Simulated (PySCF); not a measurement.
## Electronic structure of C3H10N2Si (SMILES C=N[SiH2]CCN) in real space

```xyz
16

C     3.0255    1.0714    0.4026
N     2.0497    0.2962    0.3733
Si    1.0471   -0.3533   -0.8673
C    -0.7041    0.2267   -0.3981
C    -1.4990   -0.8464    0.3515
N    -2.8300   -0.4386    0.7643
H     3.4744    1.3306    1.3592
H     3.4871    1.5284   -0.4779
H     1.3411    0.0319   -2.2569
H     1.2176   -1.7955   -0.6983
H    -0.6486    1.1207    0.2277
H    -1.2558    0.5058   -1.2989
H    -1.6112   -1.7285   -0.2847
H    -0.9555   -1.1463    1.2502
H    -2.7712    0.3600    1.3884
H    -3.3749   -0.1542   -0.0440
```

Geometry: GFN2-xTB.

Level of theory: PBE0/pcSseg-1, SCF density, gas phase, non-relativistic (PySCF 2.14.0).

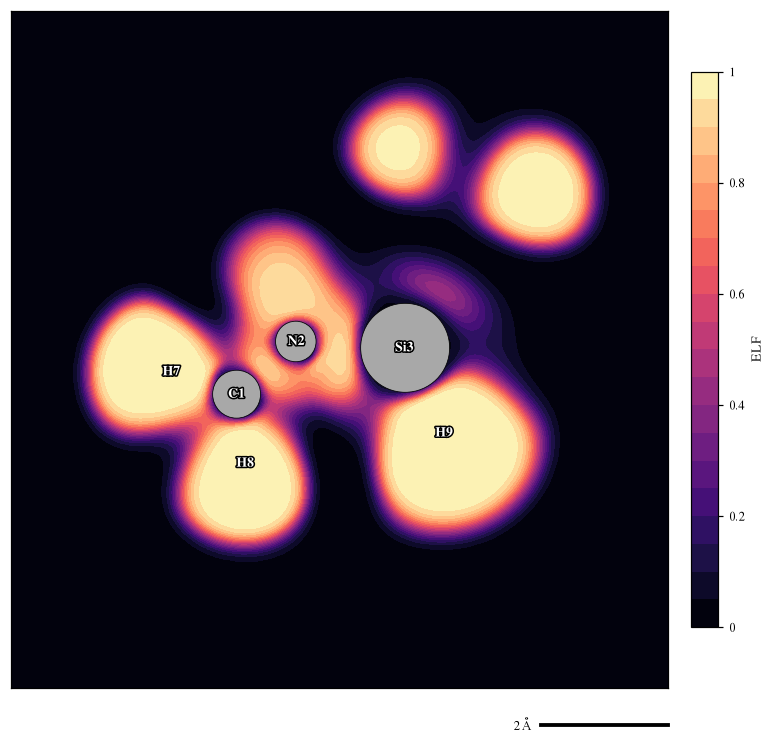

Figure 1. ELF on the plane of atoms H7, C1 and H8. Grey discs cover the atomic cores.

**Describe what can be read from this map.**

The plane passes through C, N, Si and H nuclei.
C–N (1.25 Å): the ELF peaks at about 0.90 between the atoms; a short, multiple covalent bond.
Si–N (1.72 Å): the ELF peaks at about 0.90 between the atoms, as expected for a shared but strongly polarised pair.
C–H (1.09 Å): the ELF climbs to about 1 towards the hydrogen, as it does in any bond to H: a covalent bond by its length.
Si–H (1.47 Å): the ELF climbs to about 1 towards the hydrogen.
The ELF also peaks beside N2, away from the bonds: lone-pair regions.

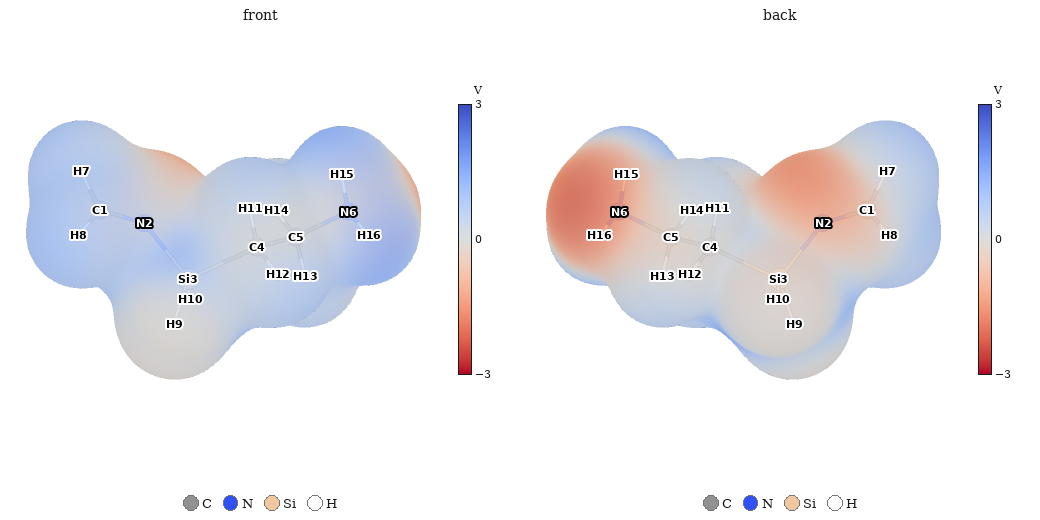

Figure 2. The electrostatic potential painted on the density surface at 0.002 e/bohr³, seen from the front and from behind; the colour scale runs from red (negative) to blue (positive).

**Describe the electrostatic potential map.**

The most negative region (about −2.0 V) lies over N6, the most positive (about +1.3 V) over Si3, H15 and H16. N6 is a likely acceptor of a hydrogen bond.

**How polar is the molecule by this calculation?**

Its dipole moment is 2.54 D.

Cost: the PBE0/pcSseg-1 NMR shielding run behind this (16 atoms in its input) took 42 s (wall time) on one thread of Arm Neoverse N1, with a peak memory of 0.73 GiB. The host was shared with other jobs, which can slow a run.
